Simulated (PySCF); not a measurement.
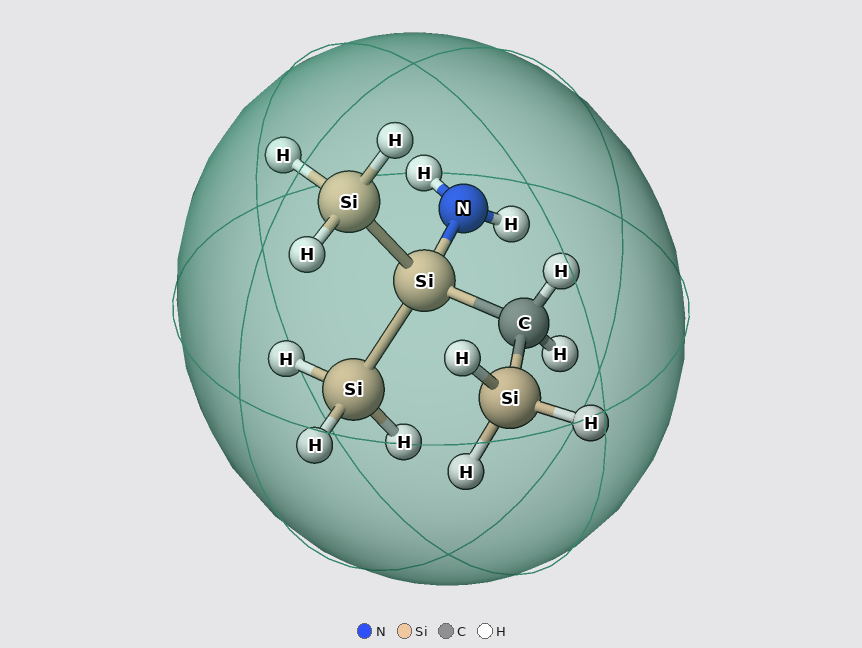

The ellipsoid shows the static dipole polarisability: its half-axes are proportional to the principal values. Computed geometry: GFN2-xTB optimisation. No frequency run is at hand to confirm it as a minimum. Method: CAM-B3LYP/def2-SVPD (PySCF 2.14.0).

### How large and how anisotropic is the polarisability?

Principal values 122.3, 137.4, 142.8 bohr³; mean 134.2 bohr³ (19.88 Å³); anisotropy 18.4 bohr³, so the longest axis is 1.17 times the shortest.

The geometry is semi-empirical. Around Si such bond lengths and angles can be off by a tenth of an ångström or more and by several degrees, and values that hang on the shape move with them.

Cost: the TDDFT CAM-B3LYP/def2-SVPD run behind this (19 atoms in its input) took 82 s of wall time on one thread of Arm Neoverse V1, with a peak memory of 1.1 GiB. The host was shared with other jobs.
